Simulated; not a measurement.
A series of calculations on C2H7Al

Part 1: Relaxation

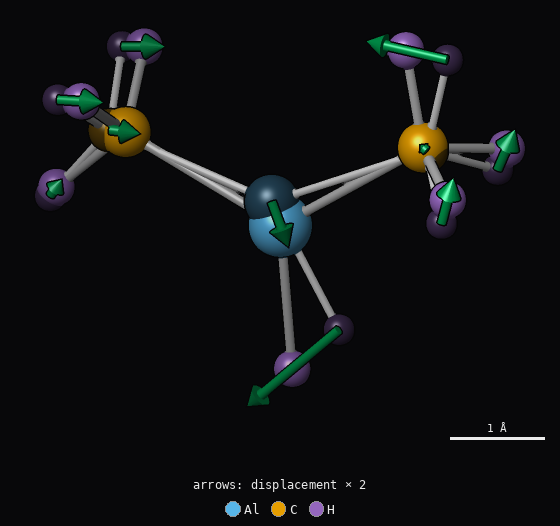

This is a relaxation of C2H7Al. The starting structure is drawn faded, the final one solid; green arrows show the displacements, magnified 2 times. The two geometries are superimposed by the best rigid fit.

A ball-and-stick model, seen at a tilt.

The run was meant to prepare an end point of a later path (reaction) calculation, from a guessed geometry; whether the relaxed structure still is that end point isn't judged here.

Level of theory: RKS PBE0-D4/6-31G* in the program.

Input file:
```yaml
crystal:
  periodic: [false, false, false]
  atoms:
    - { symbol: Al, position_ang: [0.243439, 0.021539, -0.025293] }
    - { symbol: C, position_ang: [0.982217, -0.02581, 1.775626] }
    - { symbol: H, position_ang: [0.427134, -0.139341, 2.713828] }
    - { symbol: H, position_ang: [1.738528, -0.821627, 1.725217] }
    - { symbol: H, position_ang: [1.555496, 0.91119, 1.832739] }
    - { symbol: H, position_ang: [1.732709, 0.150243, -0.462385] }
    - { symbol: C, position_ang: [-1.499897, -0.017484, -0.914154] }
    - { symbol: H, position_ang: [-2.025275, -0.95878, -0.707465] }
    - { symbol: H, position_ang: [-2.144774, 0.786351, -0.536607] }
    - { symbol: H, position_ang: [-1.425478, 0.093718, -2.001206] }
basis:
  gaussian: { orbitals: "6-31G*" }
hamiltonian:
  xc: pbe0
  dispersion: d4
relax:
  f_tol: 0.03
  max_steps: 50
```

Command:
```bash
dft run input.yaml --threads 1 --pin off --max-ram 2048MiB --backend cpu --events-out ev --progress --plain --runs-dir out
```

### Which element moves most?

Hydrogen: up to 0.74 Å, against 0.28 Å for aluminium.

### What happened in the run?

After 6 geometry steps the energy has fallen by 56.4 kJ/mol. Largest force component: 1.6 eV/Å at the start, 0.014 eV/Å at the end. The atom that moves furthest after the best rigid fit is H6 (0.74 Å). Largest moves by element: H 0.74 Å, Al 0.28 Å, C 0.19 Å. Near-neighbour distances that change, for instance: Al1–H6 1.557 → 1.604 Å, Al1–C2 1.947 → 1.964 Å, Al1–C7 1.957 → 1.964 Å. Bond angles that change, for instance: C2–Al1–H6 84.2° → 118.4°, C2–Al1–C7 139.2° → 121.7°, H6–Al1–C7 136.5° → 120.0°.

Part 2: Relaxation

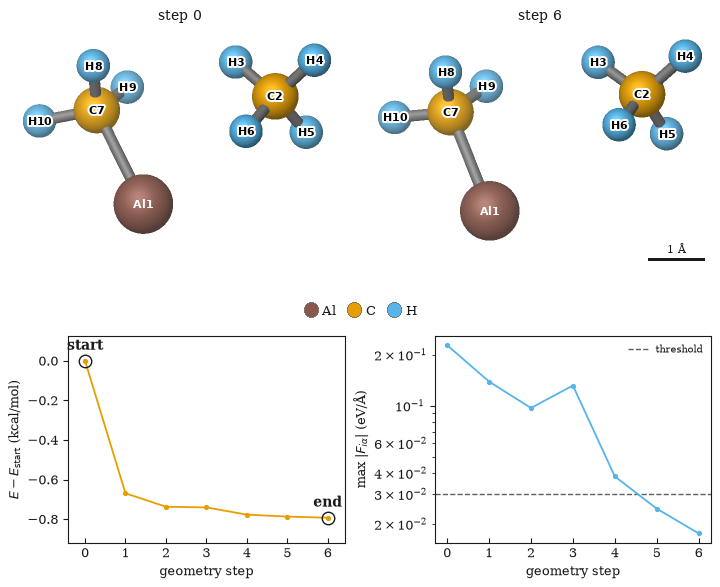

First and last geometry of a relaxation of C$_{2}$H$_{7}$Al, with the history of the run. Style: ball-and-stick. Shown at a tilt.

The run was meant to prepare an end point of a later path (reaction) calculation, from a guessed geometry; whether the relaxed structure still is that end point isn't judged here.

Method: RKS PBE0-D4/6-31G*.

Input file:
```yaml
crystal:
  periodic: [false, false, false]
  atoms:
    - { symbol: Al, position_ang: [0.300524, 0.833177, -1.355036] }
    - { symbol: C, position_ang: [1.222171, -0.065039, 1.546304] }
    - { symbol: H, position_ang: [0.15904, -0.305485, 1.477029] }
    - { symbol: H, position_ang: [1.651394, -0.575235, 2.41346] }
    - { symbol: H, position_ang: [1.357901, 1.013954, 1.659712] }
    - { symbol: H, position_ang: [1.752737, -0.40445, 0.641596] }
    - { symbol: C, position_ang: [-1.441601, -0.001361, -0.820001] }
    - { symbol: H, position_ang: [-1.341244, -1.039431, -0.471105] }
    - { symbol: H, position_ang: [-1.940755, 0.561611, -0.016794] }
    - { symbol: H, position_ang: [-2.136067, -0.017741, -1.674865] }
basis:
  gaussian: { orbitals: "6-31G*" }
hamiltonian:
  xc: pbe0
  dispersion: d4
relax:
  f_tol: 0.03
  max_steps: 50
```

Launched with:
```bash
dft run input.yaml --threads 1 --pin off --max-ram 2048MiB --backend cpu --events-out ev --progress --plain --runs-dir out
```

> Read the history and describe the run.

It converged. H6 moves most after the best rigid fit: 0.32 Å. Largest moves by element: H 0.32 Å, Al 0.31 Å, C 0.15 Å. Near-neighbour distances that change, for instance: C2–H6 1.102 → 1.094 Å. After 6 geometry steps the energy has fallen by 0.79 kcal/mol. Largest force component: 0.23 eV/Å at the start, 0.018 eV/Å at the end.

Limits of the set-up: the start holds two separate molecules, 2.6 Å apart at their closest, whose relative position is a soft coordinate.

Part 3: Path

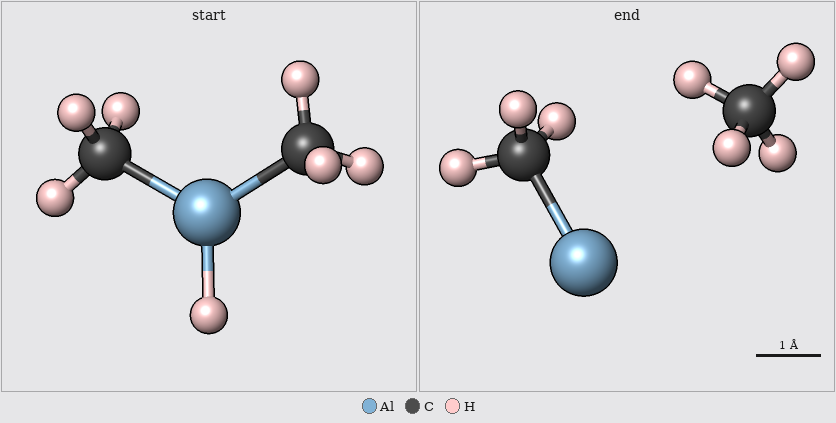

The two relaxed end points of a path for C2H7Al. Style: ball-and-stick. Shown at a tilt.

Method: RKS PBE0-D4/6-31G*.

Run with 9 movable images; climbing image; force threshold 0.03 eV/Å; iteration limit 60.

Start:
```xyz
10

Al    0.4895    0.0624   -0.1478
C     0.9274   -0.0202    1.7644
H     0.0492   -0.1315    2.4097
H     1.6040   -0.8591    1.9774
H     1.4609    0.8848    2.0858
H     1.6932    0.1886   -1.2006
C    -1.3673   -0.0156   -0.7845
H    -1.8403   -0.9661   -0.5020
H    -1.9810    0.7734   -0.3297
H    -1.4515    0.0833   -1.8723
```

End:
```xyz
10

Al    0.1382    1.0170   -1.5461
C     1.3215   -0.1862    1.6395
H     0.2740   -0.4456    1.4641
H     1.6463   -0.6207    2.5890
H     1.4315    0.9007    1.6843
H     1.9437   -0.5824    0.8316
C    -1.5328    0.1179   -0.9114
H    -1.3763   -0.9510   -0.6994
H    -1.9262    0.5724    0.0110
H    -2.3359    0.1781   -1.6622
```

### Predict the minimum-energy path and its barrier.

The energy climbs by 3.13 eV to image 4 and then falls by 2.24 eV, so the end point sits at +0.90 eV. Breaking: Al1–C2 (1.96 → 2.25 at the top → 3.60 Å), Al1–H6 (1.60 → 1.59 at the top → 3.39 Å). Forming: C2–H6 (3.07 → 1.72 at the top → 1.09 Å). The band converged in 18 iterations. The largest component of the band force went from 5.8 to 0.028 eV/Å. The climbing image converged on the top of the path. Its vibrational analysis gives one imaginary mode (1284i cm⁻¹), as a transition state must have.

Energies of the converged images:

```csv
image,path (Å),E (eV)
0,0.00,0.000
1,0.85,0.003
2,1.70,0.067
3,2.55,0.949
4,3.40,3.134
5,3.96,1.659
6,4.53,0.977
7,5.09,0.902
8,5.65,0.898
9,6.21,0.898
10,6.77,0.898
```

The geometry at the top of the path:

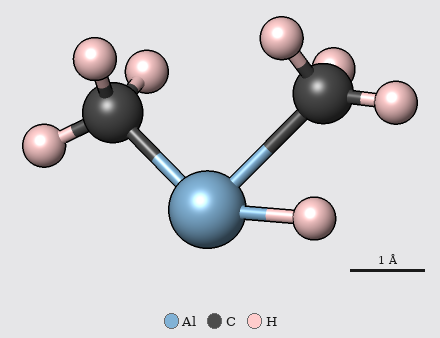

Cost: 5.6 min on 1 thread of Arm Neoverse V2, on a shared host, peak memory 0.13 GiB.
